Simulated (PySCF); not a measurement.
```xyz
16

C    -2.2131    1.1155    0.2472
C    -2.2229   -0.1853    0.4927
Si   -0.8112   -1.3830    0.1573
C     0.7594   -0.4345   -0.3581
Cl    1.9421   -1.6886   -0.8993
Si    1.6674    0.6131    0.9591
O     3.0114    1.2674    0.3329
H    -3.0611    1.7529    0.4497
H    -1.3479    1.6062   -0.1683
H    -3.1247   -0.6194    0.9077
H    -0.5038   -2.1561    1.3645
H    -1.1731   -2.2889   -0.9413
H     0.5668    0.1588   -1.2522
H     1.9787   -0.2761    2.0757
H     0.8864    1.7877    1.3139
H     3.6379    0.7395   -0.1579
```

Geometry: GFN2-xTB.

All numbers below come from PySCF 2.14.0, B3LYP/def2-SVPD, SCF density, gas phase.

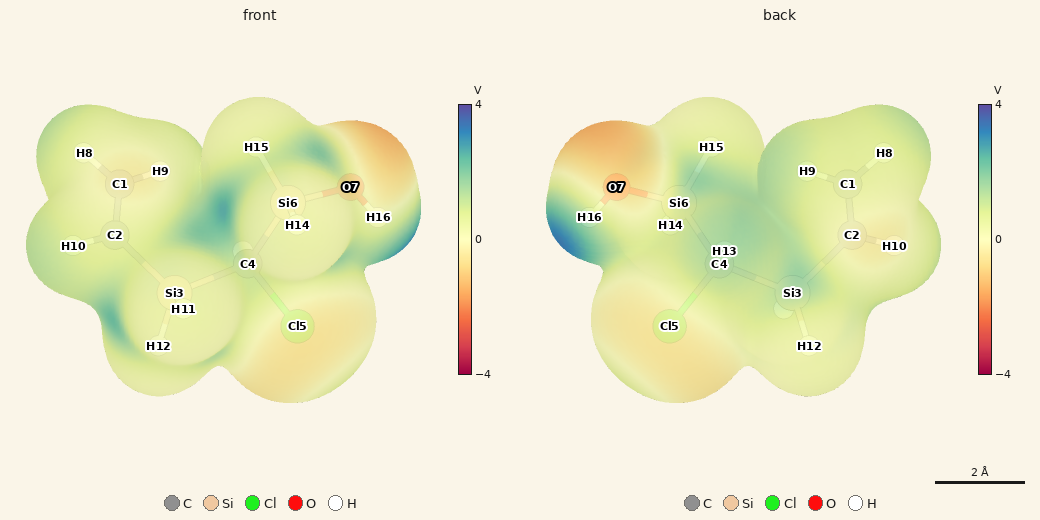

C$_{3}$H$_{9}$ClOSi$_{2}$ (SMILES C=C[SiH2][C@H](Cl)[SiH2]O). The molecular electrostatic potential painted on the density surface at 0.004 e/bohr³, seen from the front and from behind; the colour scale runs from red (negative) to blue (positive).

Q: Describe the electrostatic potential map.

A: The most negative region (about −1.4 V) lies over O7, the most positive (about +3.1 V) over H16. Cl5 shows a σ-hole: about +0.7 V at the tip opposite its bond, against about −0.1 V on its flanks. O7 is a likely acceptor of a hydrogen bond.

Q: What dipole moment does the calculation give?

A: Its dipole moment is 1.38 D.

The TDDFT B3LYP/def2-SVPD run behind this (16 atoms in its input) took 53 s (wall time) on one thread of Arm Neoverse V1, with a peak memory of 0.88 GiB. The host was shared with other jobs.
